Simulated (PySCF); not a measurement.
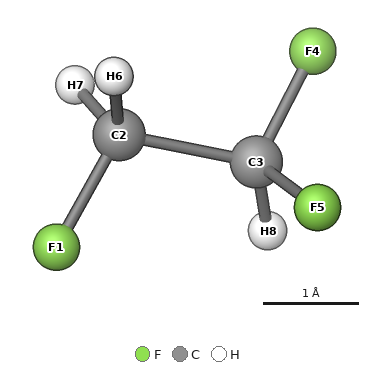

Figure 1. The structure as given in the input (ball-and-stick view, seen at a tilt; atoms are numbered from 1 in the order of the input).

# C2H3F3: one change and its effect

System: C2H3F3, charge +1, multiplicity 2.
Method of run A: UKS PBE0-D4/def2-TZVPP (PySCF 2.14.0).

The geometry comes from this level: PBE0-D4/def2-TZVPP. Text and figures count atoms from 1; the logs count them from 0 in places.

Input file, run A:
```python
import json, numpy as np
from pyscf import gto, scf, dft, mp, cc, lib
mol = gto.M(atom="""
F     -1.573422    -1.104664    -0.167499
C     -1.014504     0.144920    -0.077368
C      0.482311     0.032177    -0.229965
F      0.998716     1.284560    -0.293437
F      1.020783    -0.585461     0.844949
H     -1.250181     0.578592     0.897259
H     -1.414365     0.774685    -0.874885
H      0.779482    -0.521016    -1.125260
""", basis='def2-TZVPP', charge=1, spin=1, verbose=3, max_memory=7000)
def mean_field(mol):
    mf = dft.UKS(mol, xc='pbe0').density_fit()
    mf.grids.level = 3
    mf.disp = "d4"
    mf.conv_tol = 1e-9; mf.chkfile = None; mf.max_cycle = 100
    return mf
last = {}
def solved(mol):
    mf = mean_field(mol); mf.kernel(last.get('dm'))
    if not mf.converged: mf = mf.newton().run(mf.mo_coeff, mf.mo_occ).undo_soscf()
    for _ in range(2 if mol.verbose or not last else 0):   # follow an internal instability downhill
        mo, _, stable, _ = mf.stability(return_status=True)
        if stable: break
        mf.kernel(mf.make_rdm1(mo, mf.mo_occ))
        if not mf.converged: mf = mf.newton().run(mf.mo_coeff, mf.mo_occ).undo_soscf()
    assert mf.converged
    last['dm'] = mf.make_rdm1()
    return mf
out = {}
def energy(mol, gradient=False):
    mf = out['mf'] = solved(mol)
    e = mf.e_tot
    out.update(e=e, ref=mf.e_tot)
    if not gradient: return e
    return e, mf.nuc_grad_method().kernel()
print('Total energy: %.8f Eh' % energy(mol))
mf = out.pop('mf')
out['s2'] = mf.spin_square()[0]
out['dipole'] = mf.dip_moment(unit='Debye').tolist()
out['x'] = mol.atom_coords(unit='angstrom').tolist()
json.dump(out, open('result.json', 'w'))
```

Launched with:
```bash
OMP_NUM_THREADS=8 python input.py
```

Hardware: 8 threads of Intel Xeon @ 2.70GHz, 189 GiB of memory available, shared host.

Output (run A):
```
WARN: HOMO -0.350082352482001 >= LUMO -0.350082352482001
converged SCF energy = -376.877673594923  <S^2> = 0.75327316  2S+1 = 2.0032705
<class 'pyscf.df.df_jk.DFUKS'> wavefunction is stable in the internal stability analysis
Total energy: -376.87767359 Eh
WARN: System has nonzero charge 1; the dipole moment is origin-dependent.
Location of origin: [0. 0. 0.]
Dipole moment(X, Y, Z, Debye): -1.34125,  0.69662, -1.45386
```

For run B the input was changed thus:
```diff
-    mf = dft.UKS(mol, xc='pbe0').density_fit()
+    mf = dft.UKS(mol, xc='pbe').density_fit()
```

How does run B compare with run A?

The total energies belong to different methods, so their difference says nothing on which is more stable or more accurate. The functional changes from PBE0 to PBE.

Output (run B):
```
WARN: HOMO -0.338074628624401 >= LUMO -0.338074628624408
converged SCF energy = -376.895953967592  <S^2> = 0.75100102  2S+1 = 2.0010008
<class 'pyscf.df.df_jk.DFUKS'> wavefunction is stable in the internal stability analysis
Total energy: -376.89595397 Eh
WARN: System has nonzero charge 1; the dipole moment is origin-dependent.
Location of origin: [0. 0. 0.]
Dipole moment(X, Y, Z, Debye): -1.24290,  0.62557, -1.35781
```

The two runs side by side:

```csv
quantity,run A,run B
outcome,converged,converged
total energy (hartree),−376.877674,−376.895954
⟨S²⟩,0.753,0.751
wall time (shared host),2 min,2 min
```
